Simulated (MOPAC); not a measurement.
# CH₆BFSi: property calculation (part 1 of 2)

The run: property calculation of CH₆BFSi. Method and program: PM6, closed shell, COSMO solvent acetonitrile (MOPAC 23.2.5).

The geometry comes from this level: GFN2-xTB.

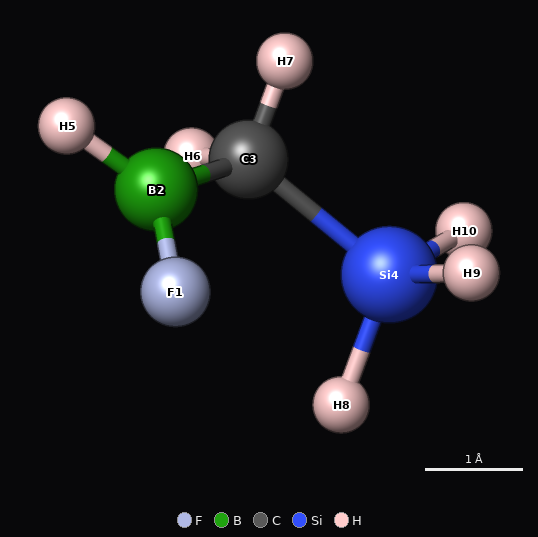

**Figure 1.** The structure (ball-and-stick view, seen at a tilt; atoms are numbered from 1 in the order of the input).

The input (mol.mop)
```
CHARGE=0 PI 1SCF VECTORS DENSITY EPS=35.7 PM6 AUX(PRECISION=6) T=10M THREADS=1
CH6BFSi properties

F     -1.964450 +1     0.037180 +1    -0.867400 +1
B     -0.921280 +1     0.829290 +1    -1.019880 +1
C      0.416130 +1     0.536270 +1    -0.252670 +1
Si     0.398230 +1    -0.964510 +1     0.919920 +1
H     -1.078480 +1     1.736320 +1    -1.755830 +1
H      1.216280 +1     0.413540 +1    -0.987070 +1
H      0.704080 +1     1.432370 +1     0.302870 +1
H      0.113260 +1    -2.183200 +1     0.160720 +1
H     -0.609650 +1    -0.764710 +1     1.963080 +1
H      1.725900 +1    -1.072550 +1     1.536250 +1
```

Launched with:
```bash
mopac mol.mop
```

The program's output
```
MOPAC v23.2.5
PM6 CALCULATION RESULTS

 *  PM6        - The PM6 Hamiltonian to be used
 *
 *
 *
 *                 CHARGE ON SYSTEM = 0
 *
 *
 *
 *  EPS=35.7   - USE COSMO IMPLICIT SOLVATION MODEL
 *  1SCF       - DO 1 SCF AND THEN STOP
 *  THREADS=1  - MULTI-THREADING NOT USED
 *  AUX        - OUTPUT AUXILIARY INFORMATION
 *  VECTORS    - FINAL EIGENVECTORS TO BE PRINTED
 *  DENSITY    - FINAL DENSITY MATRIX TO BE PRINTED
 *  PI         - BONDS MATRIX, SPLIT INTO SIGMA-PI-DELL COMPONENTS, TO BE PRINTED
CHARGE=0 PI 1SCF VECTORS DENSITY EPS=35.7 PM6 AUX(PRECISION=6) T=10M THREADS=1
 CH6BFSi properties

   ATOM   CHEMICAL          X               Y               Z
  NUMBER   SYMBOL      (ANGSTROMS)     (ANGSTROMS)     (ANGSTROMS)

     1       F         -1.96445000  *   0.03718000  *  -0.86740000  *
     2       B         -0.92128000  *   0.82929000  *  -1.01988000  *
     3       C          0.41613000  *   0.53627000  *  -0.25267000  *
     4      Si          0.39823000  *  -0.96451000  *   0.91992000  *
     5       H         -1.07848000  *   1.73632000  *  -1.75583000  *
     6       H          1.21628000  *   0.41354000  *  -0.98707000  *
     7       H          0.70408000  *   1.43237000  *   0.30287000  *
     8       H          0.11326000  *  -2.18320000  *   0.16072000  *
     9       H         -0.60965000  *  -0.76471000  *   1.96308000  *
    10       H          1.72590000  *  -1.07255000  *   1.53625000  *

          CARTESIAN COORDINATES

    NO.       ATOM           X           Y           Z

     1         F         -1.9645      0.0372     -0.8674
     2         B         -0.9213      0.8293     -1.0199
     3         C          0.4161      0.5363     -0.2527
     4        Si          0.3982     -0.9645      0.9199
     5         H         -1.0785      1.7363     -1.7558
     6         H          1.2163      0.4135     -0.9871
     7         H          0.7041      1.4324      0.3029
     8         H          0.1133     -2.1832      0.1607
     9         H         -0.6097     -0.7647      1.9631
    10         H          1.7259     -1.0726      1.5362

           Empirical Formula: C H6 F B Si  =    10 atoms

      MOLECULAR POINT GROUP   :   Cs

      RHF CALCULATION, NO. OF DOUBLY OCCUPIED LEVELS = 12

 -------------------------------------------------------------------------------
 CHARGE=0 PI 1SCF VECTORS DENSITY EPS=35.7 PM6 AUX(PRECISION=6) T=10M THREADS=1
 CH6BFSi properties

     1SCF WAS SPECIFIED, SO BFGS WAS NOT USED
     SCF FIELD WAS ACHIEVED

                              PM6 CALCULATION

          FINAL HEAT OF FORMATION =        -90.13902 KCAL/MOL =    -377.14167 KJ/MOL
          VAN DER WAALS AREA      =        121.41 SQUARE ANGSTROMS

          DIELECTRIC ENERGY       =         -0.10392 EV
          COSMO AREA              =        121.41 SQUARE ANGSTROMS
          COSMO VOLUME            =        111.90 CUBIC ANGSTROMS

          IONIZATION POTENTIAL    =         10.310440 EV
          HOMO LUMO ENERGIES (EV) =        -10.310  0.586
          NO. OF FILLED LEVELS    =         12
          MOLECULAR WEIGHT        =         75.9523         POINT GROUP:  Cs

          MOLECULAR DIMENSIONS (Angstroms)

            Atom       Atom       Distance
            H    10    H     5     5.15675
            H     6    H     9     3.32838
            H     8    H     7     3.23063

          SCF CALCULATIONS        =          2

          WALL-CLOCK TIME         =      0.012 SECONDS
          COMPUTATION TIME        =      0.011 SECONDS

   ATOM   CHEMICAL          X               Y               Z
  NUMBER   SYMBOL      (ANGSTROMS)     (ANGSTROMS)     (ANGSTROMS)

     1       F         -1.96445000  *   0.03718000  *  -0.86740000  *
     2       B         -0.92128000  *   0.82929000  *  -1.01988000  *
     3       C          0.41613000  *   0.53627000  *  -0.25267000  *
     4      Si          0.39823000  *  -0.96451000  *   0.91992000  *
     5       H         -1.07848000  *   1.73632000  *  -1.75583000  *
     6       H          1.21628000  *   0.41354000  *  -0.98707000  *
     7       H          0.70408000  *   1.43237000  *   0.30287000  *
     8       H          0.11326000  *  -2.18320000  *   0.16072000  *
     9       H         -0.60965000  *  -0.76471000  *   1.96308000  *
    10       H          1.72590000  *  -1.07255000  *   1.53625000  *

                             CARTESIAN COORDINATES

   1    F       -1.964450000     0.037180000    -0.867400000
   2    B       -0.921280000     0.829290000    -1.019880000
   3    C        0.416130000     0.536270000    -0.252670000
   4   Si        0.398230000    -0.964510000     0.919920000
   5    H       -1.078480000     1.736320000    -1.755830000
   6    H        1.216280000     0.413540000    -0.987070000
   7    H        0.704080000     1.432370000     0.302870000
   8    H        0.113260000    -2.183200000     0.160720000
   9    H       -0.609650000    -0.764710000     1.963080000
  10    H        1.725900000    -1.072550000     1.536250000

           Empirical Formula: C H6 F B Si  =    10 atoms

      MOLECULAR POINT GROUP   :   Cs

                EIGENVECTORS

   Root No.       4         5         6         7         8         9        10        11

                 4 a'      5 a'      1 a"      2 a"      6 a'      7 a'      3 a"      8 a'

               -17.829   -16.510   -15.920   -13.747   -13.559   -12.156   -11.318   -11.211

  S   F    1   -0.1263   -0.0263    0.0003    0.0055    0.0389    0.0075    0.0002    0.0081
  Px  F    1    0.4177    0.5732   -0.2978    0.0477   -0.3108    0.2392   -0.0021   -0.1005
  Py  F    1    0.3969   -0.4311    0.5280   -0.1878   -0.3221   -0.1499    0.0037   -0.0184
  Pz  F    1   -0.1164    0.5543    0.7199   -0.1698    0.1479    0.2164    0.0105   -0.0285
  S   B    2    0.3573    0.0257    0.0012    0.0478    0.3636    0.0319    0.0005    0.0804
  Px  B    2   -0.2260    0.0782   -0.0789    0.0049    0.2728   -0.1711    0.0126    0.1248
  Py  B    2   -0.0886   -0.2039    0.1447    0.0946    0.3041    0.1876   -0.0224   -0.0509
  Pz  B    2   -0.0256    0.1822    0.1949    0.0548   -0.1285   -0.2134   -0.0339    0.0920
  S   C    3   -0.1574   -0.0195    0.0013   -0.0077   -0.0570   -0.1673   -0.0021    0.0653
  Px  C    3   -0.1771   -0.1763   -0.0527   -0.2550   -0.3079    0.4774    0.0719   -0.3221
  Py  C    3   -0.1515   -0.0565    0.0987    0.4324    0.0396    0.2905   -0.1288   -0.2047
  Pz  C    3    0.0469   -0.0333    0.1266    0.5084   -0.2764   -0.0402   -0.1722    0.0314
  S  Si    4    0.4093   -0.0778   -0.0025    0.0086    0.0610    0.0181    0.0000    0.0028
  Px Si    4   -0.0354   -0.0907   -0.0204   -0.0875   -0.1069    0.3089   -0.1635    0.4556
  Py Si    4   -0.0972    0.0104    0.0366    0.1278   -0.1470   -0.0865    0.3182    0.1812
  Pz Si    4    0.0624   -0.0478    0.0435    0.1898    0.0285    0.1839    0.4099    0.0438
  x2 Si    4    0.0254   -0.0067   -0.0022   -0.0021    0.0215    0.1224    0.1973    0.1278
  xz Si    4    0.0090    0.0077   -0.0040   -0.0185    0.0003    0.0589   -0.1932    0.2268
  z2 Si    4    0.0022    0.0088   -0.0127   -0.0491    0.0189   -0.0515    0.1067   -0.0417
  yz Si    4    0.0390   -0.0071   -0.0005    0.0073    0.0667    0.0532   -0.1136   -0.1593
  xy Si    4   -0.0149   -0.0154   -0.0080   -0.0354   -0.0200    0.0266   -0.0660   -0.0781
  S   H    5    0.1494   -0.1511    0.0009    0.0573    0.4322    0.2773    0.0025   -0.0516
  S   H    6   -0.1574   -0.0755   -0.0874   -0.4054   -0.0583    0.1615    0.1278   -0.1326
  S   H    7   -0.1592   -0.0815    0.0864    0.3764   -0.1599    0.1611   -0.1238   -0.1346
  S   H    8    0.2022   -0.0182   -0.0291   -0.1180    0.1298   -0.0522   -0.5052   -0.3111
  S   H    9    0.2023   -0.0205    0.0271    0.1464    0.0928   -0.0614    0.5088   -0.3061
  S   H   10    0.1764   -0.0855   -0.0027   -0.0003   -0.0106    0.3512    0.0011    0.4822

   Root No.      12        13        14        15        16        17        18        19

                 9 a'     10 a'      4 a"      5 a"     11 a'     12 a'      6 a"     13 a'

               -10.310     0.586     0.887     1.208     1.268     1.776     1.972     2.506

  S   F    1    0.0125    0.0000   -0.0001   -0.0002    0.0059   -0.0266   -0.0002   -0.0901
  Px  F    1   -0.0018    0.0159    0.0678    0.0203   -0.0045   -0.1095   -0.0032   -0.2663
  Py  F    1    0.1457    0.0215   -0.1207   -0.0370   -0.0200   -0.0642    0.0051   -0.1722
  Pz  F    1   -0.1051   -0.0077   -0.1639   -0.0498    0.0098    0.0017    0.0065    0.0179
  S   B    2   -0.0175   -0.0941   -0.0005   -0.0010    0.0936    0.3272   -0.0004    0.5303
  Px  B    2    0.1919   -0.0273   -0.2914   -0.0857    0.0484    0.0827    0.0072   -0.1160
  Py  B    2   -0.2008    0.0241    0.5186    0.1502   -0.0046   -0.0770   -0.0142   -0.1938
  Pz  B    2    0.2233   -0.0371    0.7014    0.2033    0.0410    0.0941   -0.0187    0.0881
  S   C    3   -0.0296   -0.1154   -0.0003    0.0003   -0.0185   -0.0661    0.0015   -0.0733
  Px  C    3   -0.1737   -0.0533    0.0178    0.0247   -0.0062    0.1252   -0.0128    0.3005
  Py  C    3    0.4895    0.1457   -0.0289   -0.0459   -0.0273   -0.0373    0.0213   -0.1363
  Pz  C    3   -0.4503   -0.1355   -0.0415   -0.0596    0.0169    0.0797    0.0324    0.2281
  S  Si    4   -0.0436    0.0774   -0.0038   -0.0016   -0.0169   -0.0307   -0.0044   -0.1956
  Px Si    4    0.0364   -0.0128    0.0480   -0.1721    0.5557    0.1703    0.0777   -0.1485
  Py Si    4   -0.2779    0.5608   -0.1065    0.3163    0.1202    0.0490   -0.1549   -0.0545
  Pz Si    4    0.2322   -0.4463   -0.1364    0.4022    0.1382    0.0287   -0.1976   -0.0160
  x2 Si    4    0.1294    0.3394    0.1235   -0.3052   -0.4377    0.0929    0.3216    0.1555
  xz Si    4    0.0438    0.0026   -0.1479    0.5044   -0.3800   -0.3457   -0.0000    0.2119
  z2 Si    4   -0.0126   -0.0447   -0.0219    0.2080    0.3237   -0.3376    0.8143    0.1025
  yz Si    4    0.1559    0.5371   -0.0709    0.2156    0.3368    0.0088   -0.1308    0.1939
  xy Si    4   -0.0314   -0.0069   -0.0981    0.3839   -0.2173    0.7127    0.3454   -0.3207
  S   H    5   -0.3537    0.0209    0.0001    0.0009   -0.0534   -0.1807    0.0007   -0.2716
  S   H    6    0.0687   -0.0307    0.0978    0.0675   -0.0264   -0.0640   -0.1074    0.0286
  S   H    7    0.0737   -0.0298   -0.0918   -0.0646   -0.0307   -0.0636    0.1079    0.0315
  S   H    8    0.1008    0.0352   -0.0362    0.1288    0.0848    0.0305   -0.0319    0.0790
  S   H    9    0.0987    0.0351    0.0385   -0.1294    0.0812    0.0308    0.0387    0.0790
  S   H   10    0.1822    0.0398    0.0037    0.0041   -0.1513   -0.0253    0.0037    0.1148

              NET ATOMIC CHARGES AND DIPOLE CONTRIBUTIONS

  ATOM NO.   TYPE          CHARGE      No. of ELECS.   s-Pop       p-Pop       d-Pop
    1          F          -0.318342        7.3183     1.94472     5.37362
    2          B           0.464636        2.5354     1.04192     1.49345
    3          C          -0.807308        4.8073     1.10818     3.69913
    4         Si           0.239951        3.7600     1.20420     1.96664     0.58920
    5          H           0.020412        0.9796     0.97959
    6          H           0.214957        0.7850     0.78504
    7          H           0.213835        0.7862     0.78617
    8          H          -0.013152        1.0132     1.01315
    9          H          -0.013803        1.0138     1.01380
   10          H          -0.001187        1.0012     1.00119
 DIPOLE           X         Y         Z       TOTAL
 POINT-CHG.     1.690     0.866     0.061     1.900
 HYBRID        -0.003     0.389    -0.335     0.513
 SUM            1.686     1.255    -0.274     2.120

                     DENSITY MATRIX IS

               S  F  1   PX  F  1   PY  F  1   PZ  F  1    S  B  2   PX  B  2
```
